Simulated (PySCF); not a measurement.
C3H12AlAs

```yaml
atoms:
  - { symbol: C, position_ang: [-1.5545, -0.8344, 0.5091] }
  - { symbol: C, position_ang: [-1.7180, 0.6620, 0.2884] }
  - { symbol: C, position_ang: [-0.5590, 1.3034, -0.4766] }
  - { symbol: Al, position_ang: [1.2536, 1.2034, 0.3296] }
  - { symbol: As, position_ang: [2.0576, -1.1987, -0.4204] }
  - { symbol: H, position_ang: [-2.4351, -1.2774, 1.0003] }
  - { symbol: H, position_ang: [-1.4104, -1.3671, -0.4471] }
  - { symbol: H, position_ang: [-0.6838, -1.0511, 1.1514] }
  - { symbol: H, position_ang: [-1.8287, 1.1529, 1.2712] }
  - { symbol: H, position_ang: [-2.6728, 0.8394, -0.2398] }
  - { symbol: H, position_ang: [-0.5159, 0.8976, -1.5062] }
  - { symbol: H, position_ang: [-0.7595, 2.3826, -0.6187] }
  - { symbol: H, position_ang: [1.4218, 0.9636, 1.9084] }
  - { symbol: H, position_ang: [2.4507, 1.9386, -0.4489] }
  - { symbol: H, position_ang: [1.9318, -1.5759, -1.8793] }
  - { symbol: H, position_ang: [3.5192, -1.5505, -0.2634] }
  - { symbol: H, position_ang: [1.4874, -2.4760, 0.1517] }
```

Geometry: PBE0-D3(BJ)/def2-SVP.

Computed with wB97X-D/def2-SVPD, SCF density, gas phase (PySCF).

### Predict the electron density and electron localisation function between the atoms.

C–C (1.53 Å): ρ is about 1.6 e/Å³ halfway; the ELF peaks at about 0.95 between the atoms: a shared electron pair.
C–Al (1.99 Å): ρ at the midpoint is about 0.7 e/Å³; the ELF peaks at about 0.95 between the atoms (a polar covalent bond).
C–H (1.11 Å): the density is about 1.9 e/Å³ at the midpoint; the ELF climbs to about 1 towards the hydrogen, as it does in any bond to H; a covalent bond by its length.
Al–H (1.61 Å): the density is about 0.51 e/Å³ at the midpoint; the ELF climbs to about 1 towards the hydrogen.

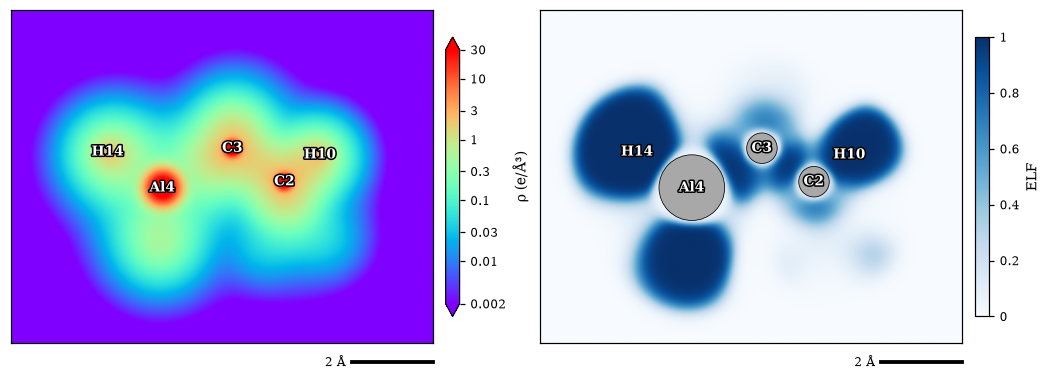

Computed electron density and electron localisation function on the plane of atoms C3, Al4 and H14, in this order. Grey discs cover the atomic cores in the ELF map. 

Timing: the TDDFT wB97X-D/def2-SVPD run behind this (17 atoms in its input) needed 2.6 min of wall time on one thread of Arm Neoverse V2, with a peak memory of 0.99 GiB. The host was shared with other jobs, which can slow a run.
